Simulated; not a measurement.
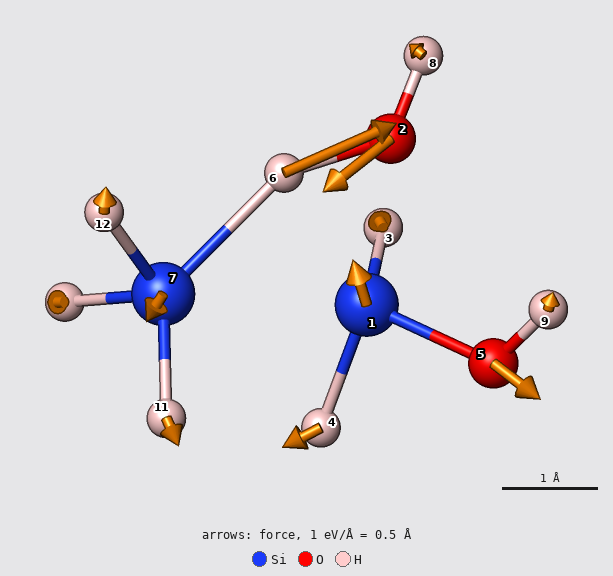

Starting geometry of Si$_{2}$H$_{8}$O$_{2}$ with the computed forces as orange arrows. Style: ball-and-stick. Shown at a tilt.

The reaction that was planned forms Si1–Si7, O2–H6 and breaks Si1–O2, H6–Si7 (atoms numbered from 1 in input order).

Computed with RKS PBE0-D4/def2-SVP. Set-up: held fixed: the distance between atoms 1 (Si) and 7 (Si), the distance between atoms 2 (O) and 6 (H), the distance between atoms 1 (Si) and 2 (O), the distance between atoms 6 (H) and 7 (Si), counting from 1; force threshold 0.04 eV/Å; at most 150 steps.

Question: Is this structure relaxed? If not, where do the atoms go?

Answer: It isn't relaxed: the largest force vector, on an H atom, is 2.72 eV/Å. The final displacements have little in common with the starting forces (cosine between the two patterns 0.22). An H atom moves most after the best rigid fit: 0.40 Å. Largest moves by element: H 0.40 Å, O 0.26 Å, Si 0.08 Å. Among the contacts that change: H–Si 2.140 → 1.895 Å, O–Si 1.622 → 1.658 Å, H–Si 1.470 → 1.505 Å, H–O 0.953 → 0.964 Å. Among the angles between lasting bonds that change: H–O–H 130.8° → 105.5°, O–H–Si 150.8° → 169.2°, H–Si–H 130.0° → 119.9°. The energy falls by 43.2 kJ/mol in 9 geometry steps. Largest force component left free by the constraints: 0.95 eV/Å at the start, 0.013 eV/Å at the end.

Run time: the PBE0-D4/def2-SVP run behind this (12 atoms in its input) needed 14 s (wall time) on 4 threads of Arm Neoverse V2. Command: `dft run in.yaml --threads 4 --pin off --events-out ev --progress --plain --max-ram 9574MiB`. The host was shared, and the program was a development build.
